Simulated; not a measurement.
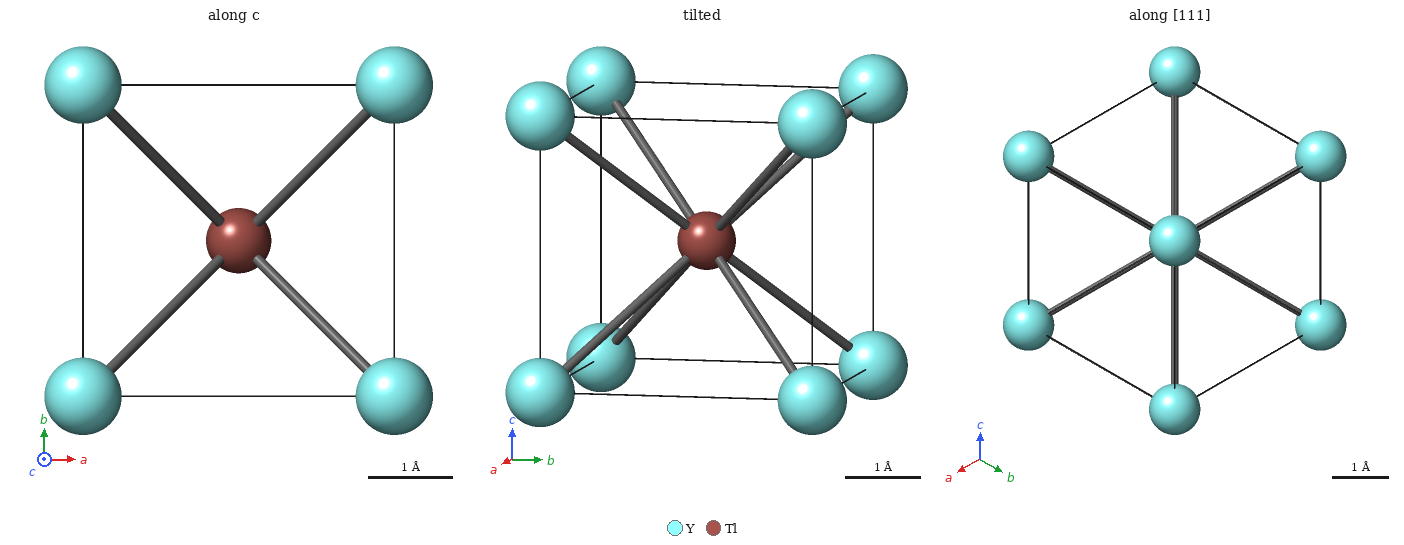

View along the c axis, slightly off an axis and along [111], drawn as a ball-and-stick model. Thin lines show the conventional unit cell, with boundary atoms drawn in all their periodic places.

Bonding distances used: Tl–Y up to 3.62 Å (cut-off distances).

Question: Read off the composition.

Answer: YTl. The cell holds 1 Y, 1 Tl, counting shared atoms by their share.

Question: Which of the 230 space groups is it?

Answer: Pm-3m (No. 221), with Y on 1a and Tl on 1b.

Question: Which known structure type is this?

Answer: Caesium chloride (CsCl, B2) type.

Question: To which atoms is each Tl bonded?

Answer: Each Tl has eight Y in a cubic arrangement at about 3.2 Å.

Question: How do the bonded atoms link up through the crystal?

Answer: The bonds build a three-dimensional framework.

Origin of the cell: a structure type known for this compound. Earlier steps of the study may have refined or changed the cell and positions. The program was used for an electronic-structure calculation on it.

The PBEsol elastic-constant run behind this (2 atoms in its input) took 8.7 s of wall time on 4 threads (processor not recorded). The program was a development build.
